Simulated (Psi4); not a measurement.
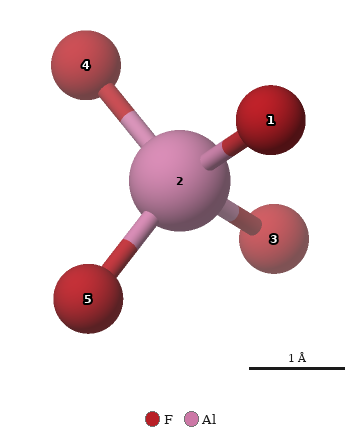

The input geometry (ball-and-stick view, seen at an oblique angle; atoms are numbered from 1 in the order of the input). Sticks mark near contacts.

## AlF4 (charge −1): energy and gradient calculation

The run: energy and gradient calculation of AlF4, charge −1, SMILES [F][Al-]([F])([F])[F]. Method and program: wB97X-D/cc-pVTZ, RKS (Psi4 1.11).

The geometry comes from this level: PBE0-D4/def2-TZVPD.

**The input (input.dat)**
```
memory 1600 mb

molecule geom {
  -1 1
  F     -0.101500    -0.294000     1.660000
  Al     0.000000     0.000000     0.000000
  F     -1.343000     0.895800    -0.496200
  F      0.034500    -1.469900    -0.831000
  F      1.409900     0.868100    -0.332800
  symmetry c1
}

set {
  basis cc-pVTZ
  scf_type df
  guess modhuckel
}

e_tot = gradient('wb97x-d')
```

Launch command:
```bash
psi4 input.dat output.dat -n 1
```

**What the program printed**
```
Psi4 1.11 release

gradient() will perform analytic gradient computation.

   => Loading Basis Set <=

    Name: CC-PVTZ
    Role: ORBITAL
    Keyword: BASIS

   => WB97X-D: Empirical Dispersion <=

    Chai and Head-Gordon Dispersion Correction

        s6 =       1.000000

         ---------------------------------------------------------
                                   SCF
                              RKS Reference
                        1 Threads,   1525 MiB Core
         ---------------------------------------------------------

  ==> Geometry <==

    Molecular point group: c1
    Full point group: C1

    Geometry (in Angstrom), charge = -1, multiplicity = 1:

       Center              X                  Y                   Z               Mass
    ------------   -----------------  -----------------  -----------------  -----------------
         F           -0.101481550497    -0.294000000000     1.660000000000    18.998403162730
         AL           0.000018449503     0.000000000000     0.000000000000    26.981538530000
         F           -1.342981550497     0.895800000000    -0.496200000000    18.998403162730
         F            0.034518449503    -1.469900000000    -0.831000000000    18.998403162730
         F            1.409918449503     0.868100000000    -0.332800000000    18.998403162730

  Running in c1 symmetry.

  Rotational constants: A =      0.11666  B =      0.11666  C =      0.11666 [cm^-1]
  Rotational constants: A =   3497.37783  B =   3497.33105  C =   3497.28129 [MHz]
  Nuclear repulsion =  239.890506033856099

  Charge       = -1
  Multiplicity = 1
  Electrons    = 50
  Nalpha       = 25
  Nbeta        = 25

  ==> Algorithm <==

  SCF Algorithm Type is DF.
  DIIS enabled.
  MOM disabled.
  Fractional occupation disabled.
  Guess Type is MODHUCKEL.
  Energy threshold   = 1.00e-08
  Density threshold  = 1.00e-08
  Integral threshold = 1.00e-12

  ==> Primary Basis <==

  Basis Set: CC-PVTZ
    Blend: CC-PVTZ
    Number of shells: 52
    Number of basis functions: 154
    Number of Cartesian functions: 179
    Spherical Harmonics?: true
    Max angular momentum: 3

  ==> DFT Potential <==

   => LibXC <=

    Version 7.1.2

   => Composite Functional: WB97X-D <=

    wB97X-D Hyb-GGA Exchange-Correlation Functional

    Deriv               =              1
    GGA                 =           TRUE
    Meta                =          FALSE

    Exchange Hybrid     =           TRUE
    MP2 Hybrid          =          FALSE

   => Exchange-Correlation Functionals <=

    1.0000   wB97X-D range-separated functional

   => Exact (HF) Exchange <=

    0.7780            HF,LR [omega = 0.2000]
    0.2220               HF

   => LibXC Density Thresholds  <==

    XC_HYB_GGA_XC_WB97X_D:  1.00E-14

   => Molecular Quadrature <=

    Radial Scheme          =       TREUTLER
    Pruning Scheme         =           NONE
    Nuclear Scheme         =       TREUTLER

    Blocking Scheme        =         OCTREE
    BS radius alpha        =              1
    Pruning alpha          =              1
    Radial Points          =             75
    Spherical Points       =            302
    Total Points           =         109500
    Total Blocks           =            882
    Max Points             =            256
    Max Functions          =            154
    Weights Tolerance      =       1.00E-15

   => Loading Basis Set <=

    Name: (CC-PVTZ AUX)
    Role: JKFIT
    Keyword: DF_BASIS_SCF

  ==> Integral Setup <==

  DFHelper Memory: AOs need 0.228 GiB; user supplied 0.781 GiB.
  SCF_SUBTYPE=INCORE selected. In-core MEM_DF algorithm will be used.
  Using in-core AOs.

  ==> MemDFJK: Density-Fitted J/K Matrices <==

    J tasked:                   Yes
    K tasked:                   Yes
    wK tasked:                  Yes
    Omega:                2.000E-01
    Memory [MiB]:               800
    Algorithm:                 Core
    Schwarz Cutoff:           1E-12
    Mask sparsity (%):       4.5033
    Fitting Condition:        1E-10

   => Auxiliary Basis Set <=

  Basis Set: (CC-PVTZ AUX)
    Blend: CC-PVTZ-JKFIT
    Number of shells: 137
    Number of basis functions: 437
    Number of Cartesian functions: 529
    Spherical Harmonics?: true
    Max angular momentum: 4

  Cached 100.0% of DFT collocation blocks in 0.336 [GiB].

  Minimum eigenvalue in the overlap matrix is 2.5497250574E-03.
  Reciprocal condition number of the overlap matrix is 6.3682084226E-04.
    Using symmetric orthogonalization.

  ==> Pre-Iterations <==

   -------------------------------------------------------
    Irrep   Nso     Nmo     Nalpha   Nbeta   Ndocc  Nsocc
   -------------------------------------------------------
     A        154     154      25      25      25       0
   -------------------------------------------------------
    Total     154     154      25      25      25       0
   -------------------------------------------------------

  ==> Iterations <==

                           Total Energy        Delta E     RMS |[F,P]|

   @DF-RKS iter   1:  -641.63233507729819   -6.41632e+02   1.20440e-02 DIIS/ADIIS
   @DF-RKS iter   2:  -642.15200862334052   -5.19674e-01   4.10303e-03 DIIS/ADIIS
   @DF-RKS iter   3:  -642.20408032989212   -5.20717e-02   2.87470e-03 DIIS/ADIIS
   @DF-RKS iter   4:  -642.25211494701682   -4.80346e-02   3.40603e-04 DIIS/ADIIS
   @DF-RKS iter   5:  -642.25277656394553   -6.61617e-04   3.17941e-05 DIIS
   @DF-RKS iter   6:  -642.25278631854883   -9.75460e-06   5.76431e-06 DIIS
   @DF-RKS iter   7:  -642.25278653774490   -2.19196e-07   5.85452e-07 DIIS
   @DF-RKS iter   8:  -642.25278654764065   -9.89576e-09   2.02985e-07 DIIS
   @DF-RKS iter   9:  -642.25278654811075   -4.70095e-10   1.35352e-07 DIIS
   @DF-RKS iter  10:  -642.25278654824535   -1.34605e-10   1.40247e-08 DIIS
   @DF-RKS iter  11:  -642.25278654824808   -2.72848e-12   1.26227e-09 DIIS
  Energy and wave function converged.

  ==> Post-Iterations <==

   Electrons on quadrature grid:
      Ntotal   =   49.9999896984 ; deviation = -1.030e-05

    Orbital Energies [Eh]
    ---------------------

    Doubly Occupied:

       1A    -55.988641     2A    -24.555581     3A    -24.555581
       4A    -24.555577     5A    -24.555536     6A     -4.043907
       7A     -2.583576     8A     -2.583559     9A     -2.583548
      10A     -1.044440    11A     -1.027956    12A     -1.027952
      13A     -1.027922    14A     -0.374976    15A     -0.326430
      16A     -0.326422    17A     -0.326401    18A     -0.294015
      19A     -0.294011    20A     -0.286448    21A     -0.286447
      22A     -0.286442    23A     -0.262449    24A     -0.262438
      25A     -0.262431

    Virtual:

      26A      0.286955    27A      0.333084    28A      0.333095
      29A      0.333101    30A      0.516957    31A      0.516960
      32A      0.516975    33A      0.539895    34A      0.556911
      35A      0.556957    36A      0.629253    37A      0.629258
      38A      0.629272    39A      0.964829    40A      0.964892
      41A      0.964942    42A      0.969851    43A      0.969945
      44A      0.976734    45A      1.115297    46A      1.115307
      47A      1.115309    48A      1.175200    49A      1.175221
      50A      1.175273    51A      1.230192    52A      1.230220
      53A      1.230244    54A      1.252134    55A      1.252155
      56A      1.252158    57A      1.353032    58A      1.353047
      59A      1.358402    60A      1.482215    61A      1.482261
      62A      1.482281    63A      1.838169    64A      1.838176
      65A      1.838186    66A      1.857816    67A      2.255480
      68A      2.255488    69A      2.255497    70A      2.282275
      71A      2.282282    72A      2.439196    73A      2.439227
      74A      2.439235    75A      2.535414    76A      2.535469
      77A      2.535500    78A      2.759489    79A      2.761163
      80A      2.761188    81A      2.765740    82A      2.765742
      83A      2.765748    84A      2.771170    85A      2.771231
      86A      2.771235    87A      3.108173    88A      3.108189
      89A      3.108209    90A      3.710796    91A      4.954094
      92A      4.954123    93A      4.954158    94A      4.996326
      95A      4.996370    96A      4.996403    97A      5.056897
      98A      5.113360    99A      5.113429   100A      5.341148
     101A      5.341172   102A      5.341190   103A      7.160484
     104A      7.160502   105A      7.160534   106A      7.171600
     107A      7.171734   108A      7.184941   109A      7.185060
     110A      7.185182   111A      7.185959   112A      7.186057
     113A      7.186092   114A      7.191665   115A      7.191699
     116A      7.191944   117A      7.192314   118A      7.201446
     119A      7.212189   120A      7.212262   121A      7.212328
     122A      7.218792   123A      7.222882   124A      7.223002
     125A      7.223046   126A      7.236151   127A      7.236240
     128A      7.241952   129A      7.242084   130A      7.242207
     131A      8.575454   132A      8.575559   133A      8.575625
     134A      8.587329   135A      8.587549   136A      8.680337
     137A      8.680526   138A      8.680618   139A      8.816188
     140A      8.832712   141A      8.832810   142A      8.832853
     143A      8.897571   144A      8.897642   145A      8.897737
     146A      8.900481   147A      8.900600   148A      8.973591
     149A      8.973632   150A      8.973686   151A     11.286153
     152A     11.286183   153A     11.286287   154A     12.062535

    Final Occupation by Irrep:
              A
    DOCC [    25 ]
    NA   [    25 ]
    NB   [    25 ]

  @DF-RKS Final Energy:  -642.25278654824808

   => Energetics <=

    Nuclear Repulsion Energy =            239.8905060338560986
    One-Electron Energy =               -1386.9693144948962527
    Two-Electron Energy =                 548.4086337653272949
    DFT Exchange-Correlation Energy =     -43.5814936345024506
    Empirical Dispersion Energy =          -0.0011182180328122
    VV10 Nonlocal Energy =                  0.0000000000000000
    Total Energy =                       -642.2527865482480820

Computation Completed

Properties will be evaluated at   0.000000,   0.000000,   0.000000 [a0]

Properties computed using the SCF density matrix

 Multipole Moments:

 ------------------------------------------------------------------------------------
     Multipole            Electronic (a.u.)      Nuclear  (a.u.)        Total (a.u.)
 ------------------------------------------------------------------------------------

 L = 1.  Multiply by 2.5417464519 to convert [e a0] to [Debye]
 Dipole X            :          0.0003554            0.0000076            0.0003630
 Dipole Y            :         -0.0000945            0.0000000           -0.0000945
 Dipole Z            :          0.0001097            0.0000000            0.0001097
 Magnitude           :                                                    0.0003908

 ------------------------------------------------------------------------------------

	total time  =          7 seconds =       0.12 minutes

         ------------------------------------------------------------
                                   SCF GRAD
         ------------------------------------------------------------

  ==> Geometry <==

    Molecular point group: c1
    Full point group: C1

    Geometry (in Angstrom), charge = -1, multiplicity = 1:

       Center              X                  Y                   Z               Mass
    ------------   -----------------  -----------------  -----------------  -----------------
         F           -0.101481550497    -0.294000000000     1.660000000000    18.998403162730
         AL           0.000018449503     0.000000000000     0.000000000000    26.981538530000
         F           -1.342981550497     0.895800000000    -0.496200000000    18.998403162730
         F            0.034518449503    -1.469900000000    -0.831000000000    18.998403162730
         F            1.409918449503     0.868100000000    -0.332800000000    18.998403162730

  Nuclear repulsion =  239.890506033856099

  ==> Basis Set <==

  Basis Set: CC-PVTZ
    Blend: CC-PVTZ
    Number of shells: 52
    Number of basis functions: 154
    Number of Cartesian functions: 179
    Spherical Harmonics?: true
    Max angular momentum: 3

  ==> DFJKGrad: Density-Fitted SCF Gradients <==

    Gradient:                    1
    J tasked:                  Yes
    K tasked:                  Yes
    wK tasked:                 Yes
    Omega:               2.000E-01
    Integrals threads:           1
    Memory [MiB]:             1144
    Schwarz Cutoff:          1E-12
    Fitting Condition:       1E-10

   => Auxiliary Basis Set <=

  Basis Set: (CC-PVTZ AUX)
    Blend: CC-PVTZ-JKFIT
    Number of shells: 137
    Number of basis functions: 437
    Number of Cartesian functions: 529
    Spherical Harmonics?: true
    Max angular momentum: 4

  ==> DFT Potential <==

   => LibXC <=

    Version 7.1.2

   => Composite Functional: WB97X-D <=

    wB97X-D Hyb-GGA Exchange-Correlation Functional

    Deriv               =              1
    GGA                 =           TRUE
    Meta                =          FALSE

    Exchange Hybrid     =           TRUE
    MP2 Hybrid          =          FALSE

   => Exchange-Correlation Functionals <=

    1.0000   wB97X-D range-separated functional

   => Exact (HF) Exchange <=

    0.7780            HF,LR [omega = 0.2000]
    0.2220               HF

   => LibXC Density Thresholds  <==

    XC_HYB_GGA_XC_WB97X_D:  1.00E-14

   => Molecular Quadrature <=

    Radial Scheme          =       TREUTLER
    Pruning Scheme         =           NONE
    Nuclear Scheme         =       TREUTLER

    Blocking Scheme        =         OCTREE
    BS radius alpha        =              1
    Pruning alpha          =              1
    Radial Points          =             75
    Spherical Points       =            302
    Total Points           =         109500
    Total Blocks           =            882
    Max Points             =            256
    Max Functions          =            154
    Weights Tolerance      =       1.00E-15

  -Total Gradient:
     Atom            X                  Y                   Z
    ------   -----------------  -----------------  -----------------
       1       -0.000182223057     0.001070781784    -0.005796478595
       2        0.000121039001    -0.000226737437     0.000144327672
       3        0.005217170288    -0.003146431728     0.001906718276
       4       -0.000479287014     0.004985740899     0.003085396795
       5       -0.004990763191    -0.003197894014     0.001389283728

	total time  =          4 seconds =       0.07 minutes

    Psi4 run time: 0:00:11.23
```

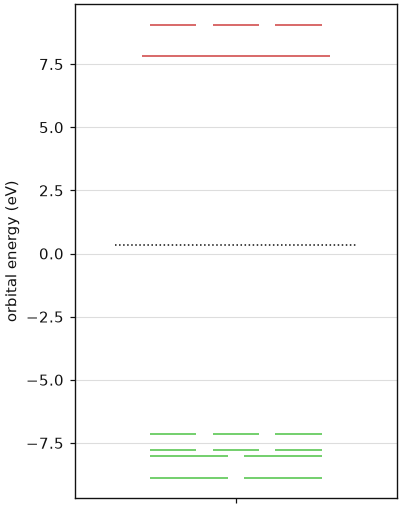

Orbital energies near the frontier; the dotted line parts filled from empty levels, and levels within 0.02 eV of each other stand side by side. Highest filled −7.14 eV, lowest empty 7.81 eV, 14.95 eV apart.

**Key numbers**

```csv
quantity,value
outcome,converged
total energy,−642.252787 hartree
dispersion energy,−0.001118 hartree
basis functions,154
largest force,0.328 eV/Å
HOMO,−7.14 eV
LUMO,7.81 eV
hardware,"1 thread of Intel Xeon (Sapphire Rapids), 16 GiB of memory available, shared host"
wall time,12 s
peak memory,0.86 GiB
```
